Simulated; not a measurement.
# C₂H₅AlFN: trial inputs and their diagnosis

Aim: try 3 inputs for C₂H₅AlFN as typed, read how each ends, and find what has to change.

The runs use an electronic-structure code, Gaussian basis; the settings change from run to run.

**1. The relaxed structure**

An earlier PBE0-D4 in a triple-zeta def2 set relaxation fixed the geometry.

SMILES `N/C=[CH]/[AlH][F]`, 10 atoms, charge 0, spin multiplicity 1.

Atoms are counted from 1 here; the program's logs count them from 0.

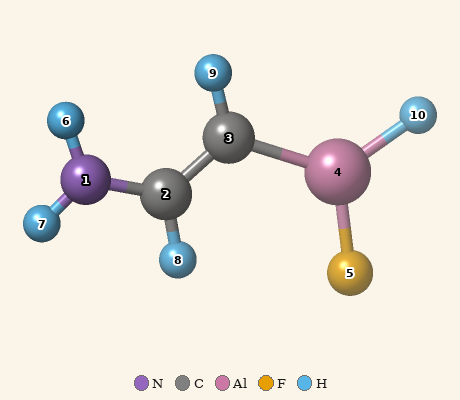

The geometry (nitrogen purple, carbon grey, aluminium pink, fluorine amber, hydrogen blue); atoms are numbered from 1 in the order of the file.

Coordinates:

```tsv
atom	x (Å)	y (Å)	z (Å)
N1	-0.4007	1.0599	1.6755
C2	-0.4092	0.2878	0.5601
C3	0.6521	-0.0419	-0.2111
Al4	0.4271	-1.1816	-1.7061
F5	-1.1160	-1.7228	-1.9986
H6	0.4314	1.5655	1.9234
H7	-1.2630	1.3787	2.0753
H8	-1.3981	-0.1013	0.3229
H9	1.6185	0.3763	0.0747
H10	1.5413	-1.6718	-2.7130
```

**2. Attempt 1**

The input, in.yaml:

```yaml
crystal:
  periodic: [false, false, false]
  atoms:
    - {symbol: N, position_ang: [-0.352462, 1.060352, 1.673398]}
    - {symbol: C, position_ang: [-0.449299, 0.210686, 0.538955]}
    - {symbol: C, position_ang: [0.625244, -0.069175, -0.205360]}
    - {symbol: Al, position_ang: [0.433570, -1.159588, -1.714529]}
    - {symbol: F, position_ang: [-1.049908, -1.705073, -1.987025]}
    - {symbol: H, position_ang: [0.461325, 1.564546, 1.960156]}
    - {symbol: H, position_ang: [-1.288923, 1.334718, 2.082839]}
    - {symbol: H, position_ang: [-1.447723, -0.097755, 0.368057]}
    - {symbol: H, position_ang: [1.602042, 0.402611, 0.046077]}
    - {symbol: H, position_ang: [1.563518, -1.649660, -2.673101]}
basis:
  gaussian: {orbitals: x2c-TZVPPall}
magnetization: {spin_polarized: true, initial_magnetization: 1}
hamiltonian: {xc: {name: B97M-V}}
scf: {lower_state_search: off}
```

Started as:

```bash
> dft run in.yaml --threads 4 --pin off --events-out ev --progress --plain --max-ram 10444MiB
```

Log:

```text
Error: a molecule whose nuclei and cores have a total charge of 46 cannot have a net charge of 0 together with 1 unpaired electrons
```

Wall time 0.05 s (4 threads of Arm Neoverse V2, shared host).

Diagnosis: The program refused the input. The number of unpaired electrons doesn't fit the electron count. Its coordinates are also moved off the relaxed structure. Fix: make charge and initial_magnetization agree: an even electron count takes an even number of unpaired electrons.

**3. Attempt 2**

The input, in.yaml:

```yaml
crystal:
  periodic: [false, false, false]
  atoms:
    - {symbol: N, position_ang: [-0.400741, 1.059932, 1.675450]}
    - {symbol: C, position_ang: [-0.409210, 0.287801, 0.560141]}
    - {symbol: C, position_ang: [0.652069, -0.041856, -0.211099]}
    - {symbol: Al, position_ang: [0.427141, -1.181604, -1.706101]}
    - {symbol: F, position_ang: [-1.116036, -1.722838, -1.998587]}
    - {symbol: H, position_ang: [0.431363, 1.565522, 1.923385]}
    - {symbol: H, position_ang: [-1.263002, 1.378693, 2.075343]}
    - {symbol: H, position_ang: [-1.398136, -0.101308, 0.322889]}
    - {symbol: H, position_ang: [1.618475, 0.376333, 0.074712]}
    - {symbol: H, position_ang: [1.541276, -1.671773, -2.713032]}
basis:
  gaussian: {orbitals: "6-31G*"}
total_charge: 1
magnetization: {spin_polarized: true, initial_magnetization: 1}
hamiltonian: {xc: {name: B2PLYP}, dispersion: d2}
```

The command is unchanged.

Log:

```text
Error: YAML parse error: error: line 18 column 47: hamiltonian.dispersion: `d2` is not `none`, `rvv10`, `d3bj`, `d3bjatm`, `d4` or a map `{method: …, s8: …, a1: …, a2_bohr: …}` (numbers without units, a2 in bohr) or `{method: …, functional: …}`
  --> <input>:18:47
   |
16 | total_charge: 1
17 | magnetization: {spin_polarized: true, initial_magnetization: 1}
18 | hamiltonian: {xc: {name: B2PLYP}, dispersion: d2}
   |                                               ^ hamiltonian.dispersion: `d2` is not `none`, `rvv10`, `d3bj`, `d3bjatm`, `d4` or a map `{method: …, s8: …, a1: …, a2_bohr: …}` (numbers without units, a2 in bohr) or `{method: …, functional: …}`
```

Run time: 0.05 s. Hardware: 4 threads of Arm Neoverse V2, shared host.

What is wrong: Refused before any calculation. d2 isn't among the dispersion terms that the program offers. It also asks for charge 1 and multiplicity 2, another species or state than the molecule above. To mend it, name d3bj, d3bjatm, d4 or rvv10, or leave the key out, and set charge and spin to those of the species named.

**4. Attempt 3**

The input, in.yaml:

```yaml
crystal:
  periodic: [true, true, true]
  atoms:
    - {symbol: N, position_ang: [-0.686641, 1.107306, 1.646275]}
    - {symbol: C, position_ang: [-0.310923, 0.306270, 0.289673]}
    - {symbol: C, position_ang: [0.613252, -0.023201, -0.375656]}
    - {symbol: Al, position_ang: [0.280544, -1.102005, -1.835701]}
    - {symbol: F, position_ang: [-0.808978, -1.686521, -1.926990]}
    - {symbol: H, position_ang: [0.542760, 1.735592, 1.894932]}
    - {symbol: H, position_ang: [-1.275665, 1.486684, 2.295268]}
    - {symbol: H, position_ang: [-1.388319, 0.049887, 0.366154]}
    - {symbol: H, position_ang: [1.769347, 0.369027, 0.098614]}
    - {symbol: H, position_ang: [1.395736, -1.855352, -2.669403]}
basis:
  gaussian: {orbitals: 6-31G}
hamiltonian: {xc: {name: HF}}
correlation: {method: bccd_t}
accuracy: high
```

Launched as before.

Log:

```text
Error: YAML parse error: error: line 2 column 3: crystal: missing field `lattice` (a structure is typed as `lattice` and `atoms`, a molecule's as `atoms` in Å alone, or read from a run's directory, `checkpoint`)
 --> <input>:2:3
  |
1 | crystal:
2 |   periodic: [true, true, true]
  |   ^ crystal: missing field `lattice` (a structure is typed as `lattice` and `atoms`, a molecule's as `atoms` in Å alone, or read from a run's directory, `checkpoint`)
3 |   atoms:
4 |     - {symbol: N, position_ang: [-0.686641, 1.107306, 1.646275]}
  |
```

Wall time 0.05 s (4 threads of Arm Neoverse V2, shared host).

**Diagnosis.** Refused before any calculation. The molecule is marked periodic without a cell. Its coordinates are also moved off the relaxed structure. To mend it, set periodic to false, or give a lattice.

**5. How the tries ended**

```tsv
attempt	level	ended	cause	time
1	B97M-V/x2c-TZVPPall	refused	the number of unpaired electrons doesn't fit the electron count	0.05 s
2	B2PLYP/6-31G*	refused	d2 isn't among the dispersion terms that the program offers	0.05 s
3	BCCD(T)/6-31G	refused	the molecule is marked periodic without a cell	0.05 s
```

3 refused. A refusal costs next to no computing time.
